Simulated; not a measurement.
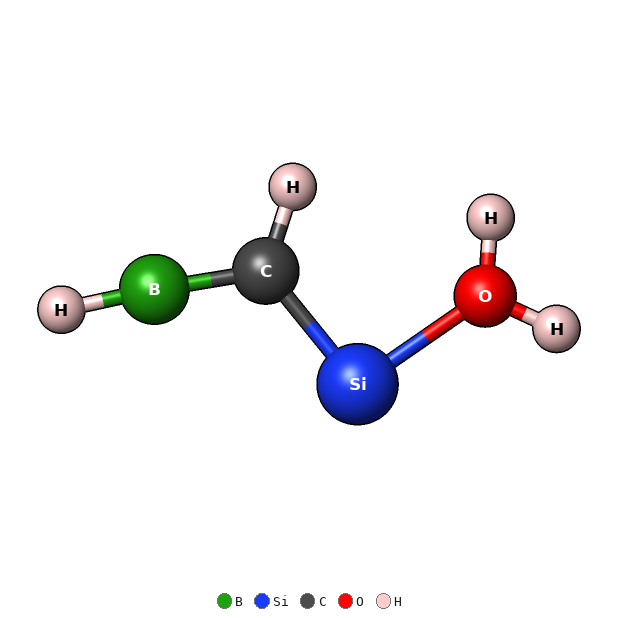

Charge +1, singlet. The computed structure is the end point of a PBE0-D4/def2-TZVP optimisation. No frequency run is at hand to confirm it as a minimum. Method: RKS PBE0-D4/def2-TZVPP.

Predict the main results.

The species is CH₄BOSi⁺.
- HOMO energy (Kohn–Sham orbital): −12.38 eV
- LUMO energy (Kohn–Sham orbital): −6.95 eV
- HOMO–LUMO gap: 5.42 eV
- dispersion correction: −11.3 kJ/mol

Cost: a run of the PBE0-D4/def2-TZVPP calculation behind this (8 atoms in its input) took 2.8 s of wall time on 2 threads of Intel Xeon Platinum 8259CL. The host was shared, so the time is rough. The program was a development build.
